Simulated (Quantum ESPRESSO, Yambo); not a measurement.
# GeH (chair-type functionalised monolayer): Bethe-Salpeter spectra with Yambo, part 2 of 4

Aim: the absorption spectrum of GeH (chair-type functionalised monolayer) with electron-hole interaction, and what each part of the kernel does.

Quantum ESPRESSO 7.5 and Yambo 5.3.0; PBE and many-body steps on it, plane waves. Known limits of the many-body steps: not at the basis limit; no spin-orbit coupling; bindings not settled in the k mesh.

So far. Step 4 (Screening and self-energy, 6×6×1 mesh, 137 bands …): The gap on the mesh goes from 1.01 eV to 2.14 eV, a correction of +1.13 eV. Step 5 (Excitons): The lowest state lies at 1.350 eV, 0.790 eV under the direct gap.

### Step 6. Levels from G0W0

This step: Bethe-Salpeter equation on PBE with G0W0 levels, plane waves, norm-conserving pseudopotentials.

File bse3.in:

```
optics
bss
bse
em1s
dipoles
rim_cut
rim_w
RandQpts= 3000000
RandGvec= 100 RL
CUTGeo= "slab z"
RandGvecW= 9 RL
Chimod= "HARTREE"
BSKmod= "SEX"
BSEmod= "resonant"
BSSmod= "d"
BSENGexx= 30 Ry
BSENGBlk= 6 Ry
% BSEQptR
 1 | 1 |
%
% BSEBands
 21 | 24 |
%
% BEnRange
 0 | 6 | eV
%
% BDmRange
 0.1 | 0.1 | eV
%
BEnSteps= 121
% BLongDir
 1 | 0 | 0 |
%
% BndsRnXs
 1 | 76 |
%
NGsBlkXs= 6 Ry
% LongDrXs
 1 | 1 | 0 |
%
KfnQPdb= "E < ./gw1/ndb.QP"
WRbsWF
```

The run is started by

```console
$ OMP_NUM_THREADS=1 mpirun -n 4 yambo -F bse3.in -J bse3,bse2_W -C bse3 > bse3.log
```

Output:

```text
 Yambo, version 5.3.0

 [02] CORE Variables Setup
 =========================

  [... cell, symmetries and grids as in the set-up ...]

  [02.05] Energies & Occupations
  ==============================

  [X] === General ===
  [X] Electronic Temperature                        :  0.000000  0.000000 [eV K]
  [X] Bosonic    Temperature                        :  0.000000  0.000000 [eV K]
  [X] Finite Temperature mode                       : no
  [X] El. density                                   :  0.18850E+24 [cm-3]
  [X] Fermi Level                                   : -2.091276 [eV]

  [X] === Gaps and Widths ===
  [X] Conduction Band Min                           :  1.007750 [eV]
  [X] Valence Band Max                              :  0.000000 [eV]
  [X] Filled Bands                                  :  23
  [X] Empty Bands                                   :   24  137
  [X] Direct Gap                                    :  1.007750 [eV]
  [X] Direct Gap localized at k                     :  1
  [X] Indirect Gap                                  :  1.007750 [eV]
  [X] Indirect Gap between kpts                     :  1  1
  [X] Last valence band width                       :  3.002820 [eV]
  [X] 1st conduction band width                     :  3.376807 [eV]

 [03] Transferred momenta grid and indexing
 ==========================================

 IBZ Q-points                                      :   7
 BZ  Q-points                                      :   36

 K/Q-points units:
 rlu = crystal or reduced units; cc = cartesian coordinates; iku = interal k-units

 Q [1]          [rlu]:  0.000000  0.000000  0.000000
 Q [2]          [rlu]: -0.18861E-17  0.16667       0.0000
 Q [3]          [rlu]: -0.37721E-17  0.33333       0.0000
[...]
[K+QP] Conduction Band Min                        :  2.139679 [eV]
  [K+QP] Valence Band Max                           : -0.157780E-3 [eV]
  [K+QP] Filled Bands                               :  23
  [K+QP] Empty Bands                                :   24  137
  [K+QP] Direct Gap                                 :  2.139837 [eV]
  [K+QP] Direct Gap localized at k                  :  1
  [K+QP] Indirect Gap                               :  2.139837 [eV]
  [K+QP] Indirect Gap between kpts                  :  1  1
  [K+QP] Last valence band width                    :  3.532267 [eV]
  [K+QP] 1st conduction band width                  :  3.098388 [eV]

  [coarse-grid] Minimum Bare Gap        [ev]:  1.007750
  [coarse-grid] Minimum Gap Correction  [ev]:  1.132087

  Eqp @ K [1]
  -163.5865 -163.5849 -110.7339 -110.7339 -110.7251 -110.7251 -110.6873 -110.6867
  -24.58158 -24.58158 -24.51590 -24.51590 -24.48894 -24.44091 -24.35098 -24.35098
   -24.3343     -24.3343     -11.6198     -6.76354     -3.01972      0.00000    -0.157780E-3   2.13968
[...]
Eqp @ K [2]
[...]
Eqp @ K [3]
[...]
Eqp @ K [4]
[...]
Eqp @ K [5]
[...]
Eqp @ K [6]
[...]
Eqp @ K [7]
[...]
9.57529   9.57529   9.66674   9.97946  10.80356  10.80356  11.04772  11.04772
   11.71827  11.98871  13.57837  13.57837  13.96839  13.96839  14.41863  15.28554

 [07] Dipoles
 ============

  [07.01] Setup: observables and procedures
  =========================================

  [WARNING] [r,Vnl^pseudo] included in position and velocity dipoles.

  [WARNING] In case H contains other non local terms, these are neglected

 [08] Static Dielectric Matrix
 =============================

    [09.01.05.03] Main kernel loop
    ==============================

    [09.01.05.04] Wave-Function Phases
    ==================================

    [BSE] WF phases found       :  77.38095 [o/o]

   [09.01.06] BSE solver(s) @q1
   ============================

   [09.01.07] Diago Solver @q1
   ===========================

 [12] Game Over & Game summary
```

Numbers from this step:

- transitions in the window: 108
- direct gap of the transition levels: 2.140 eV
- lowest state: 1.353 eV
- first strong exciton (over a fiftieth of the strongest listed): 1.353 eV
- binding of the lowest state below the direct gap: 0.7868 eV

The lowest state lies at 1.353 eV, 0.787 eV under the direct gap.

### Step 7. Triplet (no exchange term)

This step: Bethe-Salpeter equation on PBE with a scissors shift, plane waves, norm-conserving pseudopotentials.

bse4.in, as its differences from bse3.in of step 6:

```diff
@@ -15,3 +15,3 @@
 BSSmod= "d"
-BSENGexx= 30 Ry
+BSENGexx= 1 RL
 BSENGBlk= 6 Ry
@@ -40,3 +40,5 @@
 %
-KfnQPdb= "E < ./gw1/ndb.QP"
+% KfnQP_E
+ 1.132 | 1.0 | 1.0 |
+%
 WRbsWF
```

The run is started by

```console
$ OMP_NUM_THREADS=1 mpirun -n 4 yambo -F bse4.in -J bse4,bse2_W -C bse4 > bse4.log
```

Output:

```text
 Yambo, version 5.3.0

 [02] CORE Variables Setup
 =========================

  [... cell, symmetries and grids as in the set-up ...]

  [02.05] Energies & Occupations
  ==============================

  [X] === General ===
  [X] Electronic Temperature                        :  0.000000  0.000000 [eV K]
  [X] Bosonic    Temperature                        :  0.000000  0.000000 [eV K]
  [X] Finite Temperature mode                       : no
  [X] El. density                                   :  0.18850E+24 [cm-3]
  [X] Fermi Level                                   : -2.091276 [eV]

  [X] === Gaps and Widths ===
  [X] Conduction Band Min                           :  1.007750 [eV]
  [X] Valence Band Max                              :  0.000000 [eV]
  [X] Filled Bands                                  :  23
  [X] Empty Bands                                   :   24  137
  [X] Direct Gap                                    :  1.007750 [eV]
  [X] Direct Gap localized at k                     :  1
  [X] Indirect Gap                                  :  1.007750 [eV]
  [X] Indirect Gap between kpts                     :  1  1
  [X] Last valence band width                       :  3.002820 [eV]
  [X] 1st conduction band width                     :  3.376807 [eV]

 [03] Transferred momenta grid and indexing
 ==========================================

 IBZ Q-points                                      :   7
 BZ  Q-points                                      :   36

 K/Q-points units:
 rlu = crystal or reduced units; cc = cartesian coordinates; iku = interal k-units

 Q [1]          [rlu]:  0.000000  0.000000  0.000000
 Q [2]          [rlu]: -0.18861E-17  0.16667       0.0000
 Q [3]          [rlu]: -0.37721E-17  0.33333       0.0000
[...]
[K+QP] Conduction Band Min                        :  2.139750 [eV]
  [K+QP] Valence Band Max                           :  0.000000 [eV]
  [K+QP] Filled Bands                               :  23
  [K+QP] Empty Bands                                :   24  137
  [K+QP] Direct Gap                                 :  2.139750 [eV]
  [K+QP] Direct Gap localized at k                  :  1
  [K+QP] Indirect Gap                               :  2.139750 [eV]
  [K+QP] Indirect Gap between kpts                  :  1  1
  [K+QP] Last valence band width                    :  3.002820 [eV]
  [K+QP] 1st conduction band width                  :  3.376807 [eV]

  [coarse-grid] Minimum Bare Gap        [ev]:  1.007750
  [coarse-grid] Minimum Gap Correction  [ev]:  1.132000

  Eqp @ K [1]
  -163.0018 -163.0002 -110.1492 -110.1492 -110.1404 -110.1404 -110.1026 -110.1021
  -23.99690 -23.99690 -23.93122 -23.93122 -23.90427 -23.85623 -23.76630 -23.76630
   -23.7496     -23.7496     -11.0351     -6.17887     -2.43504    -0.292960E-7   0.00000      2.13975
[...]
Eqp @ K [2]
[...]
Eqp @ K [3]
[...]
Eqp @ K [4]
[...]
Eqp @ K [5]
[...]
Eqp @ K [6]
[...]
Eqp @ K [7]
[...]
9.85378   9.85378   9.94523  10.25795  11.08205  11.08205  11.32621  11.32621
   11.99676  12.26720  13.85686  13.85686  14.24688  14.24688  14.69712  15.56403

 [07] Dipoles
 ============

  [07.01] Setup: observables and procedures
  =========================================

  [WARNING] [r,Vnl^pseudo] included in position and velocity dipoles.

  [WARNING] In case H contains other non local terms, these are neglected

 [08] Static Dielectric Matrix
 =============================

    [09.01.05.03] Main kernel loop
    ==============================

    [09.01.05.04] Wave-Function Phases
    ==================================

    [BSE] WF phases found       :  77.38095 [o/o]

   [09.01.06] BSE solver(s) @q1
   ============================

   [09.01.07] Diago Solver @q1
   ===========================

 [12] Game Over & Game summary
```

The lowest triplet lies at 1.316 eV; without spin-orbit coupling triplets are dark, so no spectrum is read.

### Step 8. Beyond Tamm-Dancoff

bse5.in, as its differences from bse4.in of step 7:

```diff
@@ -13,5 +13,5 @@
 BSKmod= "SEX"
-BSEmod= "resonant"
+BSEmod= "coupling"
 BSSmod= "d"
-BSENGexx= 1 RL
+BSENGexx= 30 Ry
 BSENGBlk= 6 Ry
```

The run is started by

```console
$ OMP_NUM_THREADS=1 mpirun -n 4 yambo -F bse5.in -J bse5,bse2_W -C bse5 > bse5.log
```

Output:

```text
 Yambo, version 5.3.0

 [02] CORE Variables Setup
 =========================

  [... cell, symmetries and grids as in the set-up ...]

  [02.05] Energies & Occupations
  ==============================

  [X] === General ===
  [X] Electronic Temperature                        :  0.000000  0.000000 [eV K]
  [X] Bosonic    Temperature                        :  0.000000  0.000000 [eV K]
  [X] Finite Temperature mode                       : no
  [X] El. density                                   :  0.18850E+24 [cm-3]
[...]
=========================================

  [WARNING] [r,Vnl^pseudo] included in position and velocity dipoles.

  [WARNING] In case H contains other non local terms, these are neglected

 [08] Static Dielectric Matrix
 =============================

    [09.01.05.03] Main kernel loop
    ==============================

    [09.01.05.04] Wave-Function Phases
    ==================================

    [BSE] WF phases found       :  77.38095 [o/o]

   [09.01.06] BSE solver(s) @q1
   ============================

   [09.01.07] Diago Solver @q1
   ===========================

   [WARNING] Parallel non-herm diag not yet implemented. Switching to LK

 [12] Game Over & Game summary
```

Numbers from this step:

* transitions in the window: 108
* direct gap of the transition levels: 2.140 eV
* lowest state: 1.351 eV
* first strong exciton (over a fiftieth of the strongest listed): 1.351 eV
* binding of the lowest state below the direct gap: 0.7886 eV

The lowest state lies at 1.351 eV, 0.789 eV under the direct gap.

### Step 9. Finite momentum (q 2)

File bse6.in:

```
optics
bss
bse
em1s
dipoles
rim_cut
rim_w
RandQpts= 3000000
RandGvec= 100 RL
CUTGeo= "slab z"
RandGvecW= 9 RL
Chimod= "HARTREE"
BSKmod= "SEX"
BSEmod= "resonant"
BSSmod= "d"
BSENGexx= 30 Ry
BSENGBlk= 6 Ry
% BSEQptR
 2 | 2 |
%
% BSEBands
 22 | 24 |
%
% BEnRange
 0 | 5 | eV
%
% BDmRange
 0.1 | 0.1 | eV
%
BEnSteps= 101
% BLongDir
 1 | 0 | 0 |
%
% BndsRnXs
 1 | 76 |
%
NGsBlkXs= 6 Ry
% LongDrXs
 1 | 1 | 0 |
%
% KfnQP_E
 1.132 | 1.0 | 1.0 |
%
WRbsWF
```

The run is started by

```console
$ OMP_NUM_THREADS=1 mpirun -n 4 yambo -F bse6.in -J bse6,bse2_W -C bse6 > bse6.log
```

Output:

```text
 Yambo, version 5.3.0

 [02] CORE Variables Setup
 =========================

  [... cell, symmetries and grids as in the set-up ...]

  [02.05] Energies & Occupations
  ==============================

  [X] === General ===
  [X] Electronic Temperature                        :  0.000000  0.000000 [eV K]
  [X] Bosonic    Temperature                        :  0.000000  0.000000 [eV K]
  [X] Finite Temperature mode                       : no
  [X] El. density                                   :  0.18850E+24 [cm-3]
[...]
[07] Dipoles
 ============

  [07.01] Setup: observables and procedures
  =========================================

  [WARNING] [r,Vnl^pseudo] included in position and velocity dipoles.

  [WARNING] In case H contains other non local terms, these are neglected

 [08] Static Dielectric Matrix
 =============================

    [09.01.05.03] Main kernel loop
    ==============================

    [09.01.05.04] Wave-Function Phases
    ==================================

    [BSE] WF phases found       :  75.39683 [o/o]

   [09.01.06] BSE solver(s) @q2
   ============================

   [09.01.07] Diago Solver @q2
   ===========================

 [12] Game Over & Game summary
```

This step gave:

| Property | Result |
| --- | --- |
| transitions in the window | 72 |
| lowest state | 1.854 eV |
| first strong exciton (over a fiftieth of the strongest listed) | 2.800 eV |

The lowest state lies at 1.854 eV.

The Im polarisability of the sheet has structure finer than the step of the table below, so its rows give means over 0.25 eV, whole bins alone (the curve runs from 0 to 5 eV). Peaks (eV: height): BSE 3.500: 0.528, 4.100: 0.314, 4.950: 0.616; no electron-hole interaction 4.200: 1.38, 4.800: 0.743.

Sheet polarisability (bohr); longitudinal response along q; broadening 0.1 eV; transition window only; momentum transfer q number 2. Limits: finite bands, cutoff and mesh; no spin-orbit coupling; exciton not shown settled in the k mesh. Im polarisability of the sheet against photon energy; means over each step:

```tsv
photon energy (eV)	BSE	no electron-hole interaction
0.25	0.00942	0.0115
0.50	0.0102	0.0125
0.75	0.0110	0.0136
1.00	0.0120	0.0149
1.25	0.0132	0.0164
1.50	0.0147	0.0181
1.75	0.0166	0.0202
2.00	0.0192	0.0228
2.25	0.0233	0.0261
2.50	0.0340	0.0304
2.75	0.0841	0.0366
3.00	0.0734	0.0471
3.25	0.166	0.0749
3.50	0.401	0.194
3.75	0.141	0.172
4.00	0.222	0.469
4.25	0.214	1.03
4.50	0.188	0.340
4.75	0.274	0.549
```

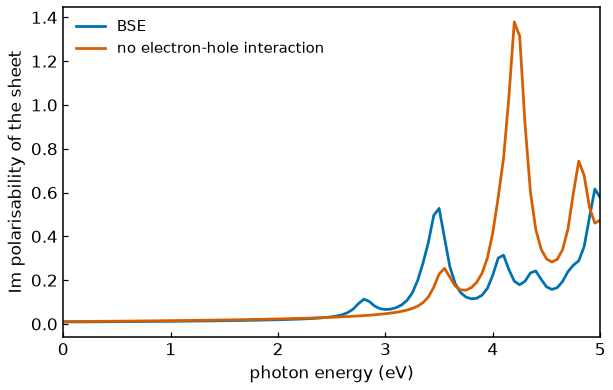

Im polarisability of the sheet against photon energy.

### Step 10. Finite momentum (q 3)

bse7.in, as its differences from bse6.in of step 9:

```diff
@@ -18,3 +18,3 @@
 % BSEQptR
- 2 | 2 |
+ 3 | 3 |
 %
```

The run is started by

```console
$ OMP_NUM_THREADS=1 mpirun -n 4 yambo -F bse7.in -J bse7,bse2_W -C bse7 > bse7.log
```

Output:

```text
 Yambo, version 5.3.0

 [02] CORE Variables Setup
 =========================

  [... cell, symmetries and grids as in the set-up ...]

  [02.05] Energies & Occupations
  ==============================

  [X] === General ===
  [X] Electronic Temperature                        :  0.000000  0.000000 [eV K]
  [X] Bosonic    Temperature                        :  0.000000  0.000000 [eV K]
  [X] Finite Temperature mode                       : no
  [X] El. density                                   :  0.18850E+24 [cm-3]
[...]
[07] Dipoles
 ============

  [07.01] Setup: observables and procedures
  =========================================

  [WARNING] [r,Vnl^pseudo] included in position and velocity dipoles.

  [WARNING] In case H contains other non local terms, these are neglected

 [08] Static Dielectric Matrix
 =============================

    [09.01.05.03] Main kernel loop
    ==============================

    [09.01.05.04] Wave-Function Phases
    ==================================

    [BSE] WF phases found       :  75.39683 [o/o]

   [09.01.06] BSE solver(s) @q3
   ============================

   [09.01.07] Diago Solver @q3
   ===========================

 [12] Game Over & Game summary
```

This step gave:

* transitions in the window: 72
* lowest state: 2.364 eV
* first strong exciton (over a fiftieth of the strongest listed): 3.682 eV

The lowest state lies at 2.364 eV.

The Im polarisability of the sheet has structure finer than the step of the table below, so its rows give means over 0.25 eV, whole bins alone (the curve runs from 0 to 5 eV). Peaks (eV: height): BSE 3.700: 0.224, 4.700: 0.338; no electron-hole interaction 4.450: 0.303.

Sheet polarisability (bohr); longitudinal response along q; broadening 0.1 eV; transition window only; momentum transfer q number 3. Limits: finite bands, cutoff and mesh; no spin-orbit coupling; exciton not shown settled in the k mesh. Table of Im polarisability of the sheet by photon energy; means over each step:

```tsv
photon energy (eV)	BSE	no electron-hole interaction
0.25	0.00338	0.00336
0.50	0.00367	0.00364
0.75	0.00400	0.00397
1.00	0.00439	0.00433
1.25	0.00485	0.00475
1.50	0.00539	0.00525
1.75	0.00604	0.00582
2.00	0.00686	0.00651
2.25	0.00794	0.00734
2.50	0.00944	0.00837
2.75	0.0114	0.00968
3.00	0.0149	0.0116
3.25	0.0237	0.0143
3.50	0.0741	0.0170
3.75	0.157	0.0226
4.00	0.0652	0.0361
4.25	0.0607	0.112
4.50	0.149	0.215
4.75	0.305	0.110
```

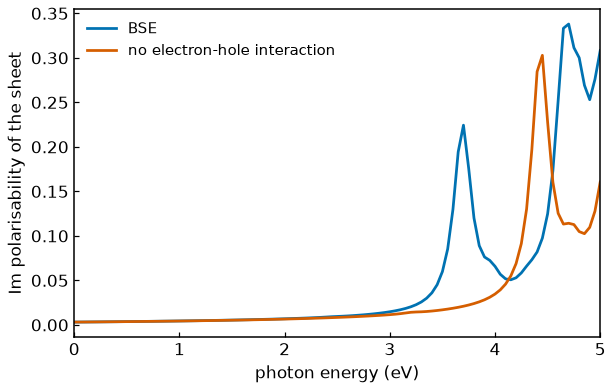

Im polarisability of the sheet against photon energy.

### Step 11. RPA with local fields (no direct term)

File bse8.in:

```
optics
bss
bse
em1s
dipoles
rim_cut
rim_w
RandQpts= 3000000
RandGvec= 100 RL
CUTGeo= "slab z"
RandGvecW= 9 RL
Chimod= "HARTREE"
BSKmod= "HARTREE"
BSEmod= "resonant"
BSSmod= "h"
BSENGexx= 30 Ry
BSENGBlk= 6 Ry
% BSEQptR
 1 | 1 |
%
% BSEBands
 21 | 28 |
%
% BEnRange
 0 | 7 | eV
%
% BDmRange
 0.1 | 0.1 | eV
%
BEnSteps= 141
% BLongDir
 1 | 0 | 0 |
%
% BndsRnXs
 1 | 76 |
%
NGsBlkXs= 6 Ry
% LongDrXs
 1 | 1 | 0 |
%
% KfnQP_E
 1.132 | 1.0 | 1.0 |
%
BSHayTrs= -0.02
```

The run is started by

```console
$ OMP_NUM_THREADS=1 mpirun -n 4 yambo -F bse8.in -J bse8,bse2_W -C bse8 > bse8.log
```

Output:

```text
 Yambo, version 5.3.0

 [02] CORE Variables Setup
 =========================

  [... cell, symmetries and grids as in the set-up ...]

  [02.05] Energies & Occupations
  ==============================

  [X] === General ===
  [X] Electronic Temperature                        :  0.000000  0.000000 [eV K]
  [X] Bosonic    Temperature                        :  0.000000  0.000000 [eV K]
  [X] Finite Temperature mode                       : no
  [X] El. density                                   :  0.18850E+24 [cm-3]
[...]
Found compatible q grid: 2D
    q_min[ 1 ]:  0.16667      0.23454E-11   0.0000     [rlu]
     0.166667  0.083333  0.000000 [iku]
    q_min[ 2 ]:  0.18861E-17  0.16667       0.0000     [rlu]
     0.47270E-11  0.16667       0.0000     [iku]
    G-vectors :   9

    [09.01.05.02] Main kernel loop
    ==============================

   [09.01.06] BSE solver(s) @q1
   ============================

   [09.01.07] Haydock Solver in the optics basis @q1 using the hermitian scheme
   ============================================================================

   Accuracy (requested)      : -0.020000 [o/o]
   Iterations                :   40

 [12] Game Over & Game summary
```

This step gave:

| Property | Result |
| --- | --- |
| transitions in the window | 540 |
| direct gap of the transition levels | 2.140 eV |

(Continued in part 3 of 4.)

[Paths, hosts, dates, memory and timing lines, banners, echoed tables and standing remarks are left out of the program output.]

[Logs are printed without paths, hosts, clocks, repeated set-up lines and the standing remarks that a program may print on its own settings, such as how far it seeks lower states.]

[Runs of the session that timed out or met a known fault of the program may be left out.]

[Hosts, paths, dates, database ids (printed as entryN), source tags and the programs' standing remarks are cut or masked in the printed files.]
